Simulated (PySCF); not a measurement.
# C5H10OSi: what the fields show

Input

```
{"job": {"kind": "nmr", "xc": "PBE0", "basis": "pcSseg-1"}, "charge": 0, "multiplicity": 1}
C      3.348879     0.644171    -0.368238
C      2.030397     0.043675    -0.288383
C      0.921356    -0.461202    -0.226320
Si    -0.753443    -1.205309    -0.124286
O     -0.889228    -2.088563     1.286789
C     -2.070620     0.115751    -0.052960
C     -1.921810     1.067817     1.130392
H      4.067219     0.105241     0.269219
H      3.730763     0.621769    -1.400900
H      3.326124     1.694400    -0.037905
H     -0.932506    -2.080164    -1.324121
H     -0.147512    -2.661882     1.499396
H     -3.048455    -0.396429    -0.025084
H     -2.042245     0.664427    -1.010825
H     -1.978863     0.522502     2.084653
H     -0.949670     1.585143     1.106689
H     -2.709125     1.837824     1.136135
```

Launched as:

```sh
OMP_NUM_THREADS=1 python probes_run.py task.json out
```

Geometry: PBE0-D3(BJ)/def2-SVP.

Theory: PySCF 2.14.0, PBE0/pcSseg-1, SCF density, gas phase, non-relativistic.

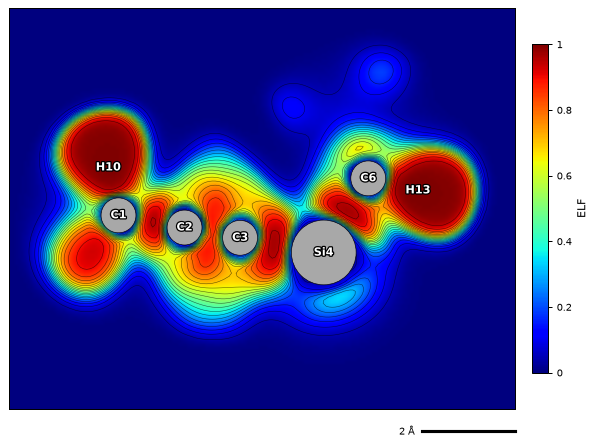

Figure 1. ELF on the plane of atoms Si4, C6 and H13. Grey discs cover the atomic cores.

Question: Read the bonding off the picture.

Answer:
- The plane passes through C, Si and H nuclei.
- C–C (1.22 Å): the ELF peaks at about 0.85 between the atoms: a short, multiple covalent bond.
- C–Si (1.84 Å): the ELF peaks at about 0.95 between the atoms (a covalent bond).
- C–H (1.10 Å): the ELF climbs to about 1 towards the hydrogen, as it does in any bond to H; an ordinary covalent bond to hydrogen.

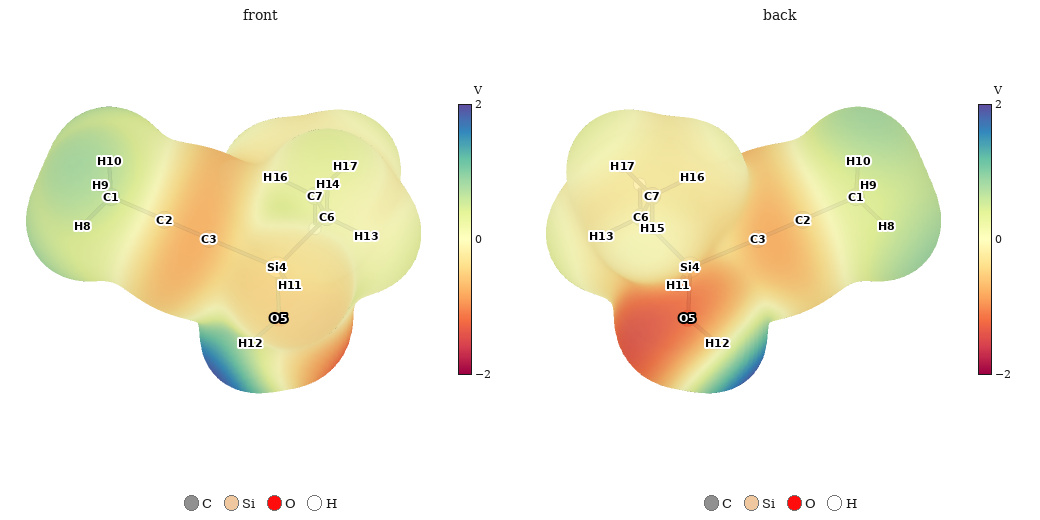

Figure 2. The electrostatic potential painted on the density surface at 0.001 e/bohr³, seen from the front and from behind; the colour scale runs from red (negative) to blue (positive).

Question: Where is the surface potential most negative and most positive?

Answer: The most negative region (about −1.4 V) lies over O5, the most positive (about +1.8 V) over H12. O5 is a likely acceptor of a hydrogen bond.

Question: How polar is the molecule by this calculation?

Answer: Its dipole moment is 2.29 D.

Time and hardware: the PBE0/pcSseg-1 NMR shielding run behind this (17 atoms in its input) needed 27 s of wall time on one thread of Arm Neoverse V2, with a peak memory of 0.99 GiB. The host was shared with other jobs, which can slow a run.
